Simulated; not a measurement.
# Electron bands of Bi₂Se₃ quintuple layer monolayer

Bi₂Se₃ quintuple layer monolayer; a = 4.125 Å in the plane. The plot shows bands calculated with the PBE functional (a plane-wave cutoff of 420 eV and 12 × 12 × 1 k-points). Zero is the top of the valence band.

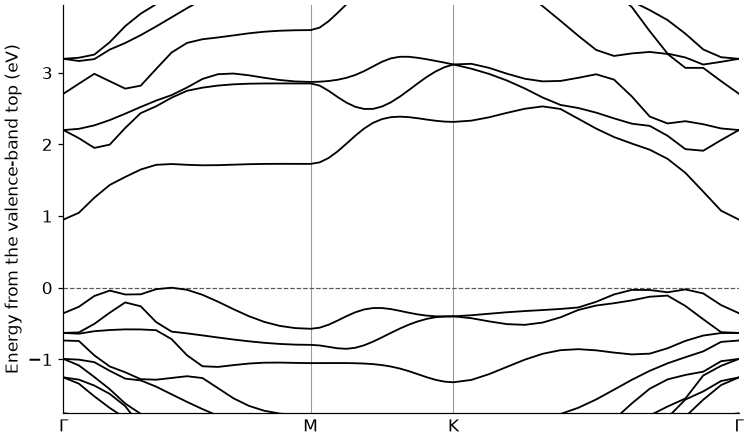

**Where on the path is the highest filled state?** Between Γ and M (about 44 % of the way from Γ).

**Where is the bottom of the conduction band?** At Γ.

**Is the gap on this path direct, and how large is it?** Indirect, 0.95 eV; the smallest vertical gap is 1.31 eV.

Gaps from PBE tend to fall short of measured ones, often by a third or more. Spin–orbit coupling is left out.

The run (SCF, bands and DOS, PBE-D3(BJ), Bi2Se3, 5 atoms, k-mesh 12×12×1, cutoff 420 eV) took 32 s on 2 threads of Arm Neoverse V2, shared host.
